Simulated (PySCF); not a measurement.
# Run report: GeSiH₆, frequency calculation

- system: GeSiH₆
- method: RKS PBE0-D4/def2-SVP, density fitting (PySCF 2.14.0)

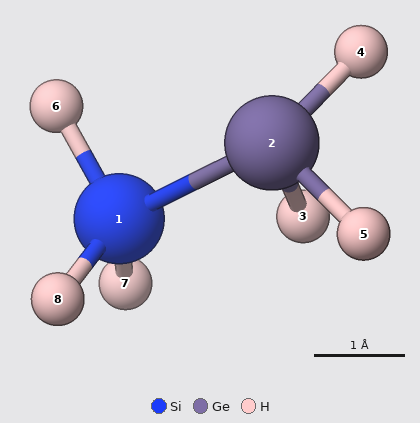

The structure as given in the input (ball-and-stick view, seen at a tilt; atoms are numbered from 1 in the order of the input). Sticks mark near contacts.

### Input file
```python
import json, numpy as np
from pyscf import gto, scf, dft, mp, cc
EV, BOHR = 27.211386245988, 0.529177210903
mol = gto.M(atom="""
Si -0.824400 -0.759600 0.059000
Ge 1.089800 0.621500 0.538100
H 0.174800 0.728300 -0.929900
H 0.874400 2.140400 0.522400
H 2.258400 0.561700 -0.454200
H -1.661700 -0.380800 1.194800
H -1.722400 -0.841300 -1.103400
H -0.188800 -2.070200 0.173200
""", basis="def2-svp", charge=0, spin=0, max_memory=7225, verbose=0)
def mean_field(mol, dm=None):
    mf = dft.RKS(mol, xc="pbe0").density_fit()
    mf.conv_tol = 1e-9; mf.grids.level = 4
    mf.kernel(dm0=dm)
    if not mf.converged: mf = mf.newton().run(mf.mo_coeff, mf.mo_occ)
    assert mf.converged
    return mf
def d4(mol):
    from pyscf.dispersion.dftd4 import DFTD4Dispersion
    real = gto.M(atom=[(mol.atom_pure_symbol(i), mol.atom_coord(i)) for i in range(8)], unit='B', charge=mol.charge, spin=None, basis='def2-svp', verbose=0)
    r = DFTD4Dispersion(real, xc="pbe0", atm=True).get_dispersion(grad=True); return r["energy"], r["gradient"]
def energy_and_gradient(mol, dm=None):
    mf = mean_field(mol, dm); e, g = d4(mol)
    return mf, (mf.e_tot + e) * EV, (mf.nuc_grad_method().kernel()[:8] + g) * EV / BOHR
out = {}
from pyscf.hessian import thermo
mf = mean_field(mol); n = mol.natm; h = mf.Hessian().kernel(); x0 = mol.atom_coords()
for i in range(n):
    for a in range(3):
        g = []
        for s in (1, -1):
            x = x0.copy(); x[i, a] += s * 0.005; g.append(d4(mol.set_geom_(x, unit='B', inplace=False))[1])
        h[i, :, a, :] += (g[0] - g[1]) / 0.01
for i in range(n): h[i, i] -= h[i].sum(0)  # translational sum rule: the analytic Hessian lacks the grid's response
w = thermo.harmonic_analysis(mol, h, imaginary_freq=False)['freq_wavenumber']; r = w[w > 0] * 1.239842e-4; T = [298.15, 498.15, 698.15, 898.15]
print("Vibrations: " + " ".join(f"{a:.2f}" for a in w) + f" cm⁻¹, zero-point energy {r.sum() / 2:.6f} eV")
A = [r.sum() / 2 + 8.617333e-5 * t * np.log(1 - np.exp(-r / 8.617333e-5 / t)).sum() for t in T]
out.update(energy=(mf.e_tot + d4(mol)[0]) * EV, converged=True, hessian=(h.transpose(0, 2, 1, 3).reshape(3 * n, -1) * EV / BOHR**2).round(5).tolist(), temperatures=T, free_energy=A)
out['s2'] = mf.spin_square()[0]; out['nelec'] = mol.nelec
print(f"Total energy {out['energy']:.6f} eV, <S^2> {out['s2']:.4f}")
json.dump(out, open("out.json", "w"), default=float)
```

Run as:
```bash
OMP_NUM_THREADS=4 python run.py
```

### The program's output
```
Vibrations: -591.96 -314.71 277.44 350.24 533.13 541.94 695.59 736.10 804.74 874.21 920.75 971.11 1530.94 2177.64 2183.37 2341.93 2381.07 2409.77 cm⁻¹, zero-point energy 1.223101 eV
Total energy -64471.294968 eV, <S^2> 0.0000
```

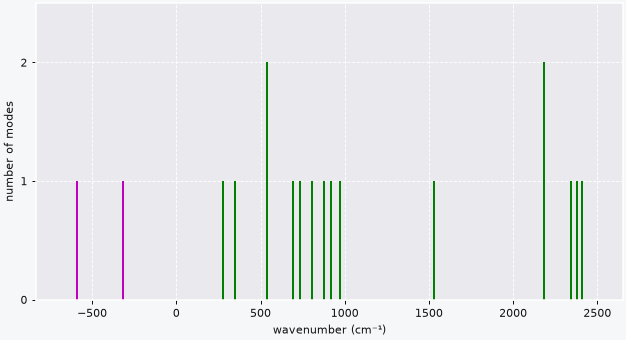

Harmonic vibrational wavenumbers from the force constants; neighbouring modes closer than 14 cm⁻¹ are counted in one stick, and imaginary ones are drawn at negative wavenumbers. 18 modes from 592i to 2410 cm⁻¹, 2 imaginary beyond 8i (592i, 315i cm⁻¹): not a minimum.

### Key numbers

| quantity | value |
| --- | --- |
| outcome | converged |
| total energy | −64471.2950 eV |
| hardware | 4 threads of Oxide Virtual Turin-like, 27 GiB of memory available, shared host |
| wall time | 53 s (CPU time 3.2 min) |
| peak memory | 1.1 GiB |
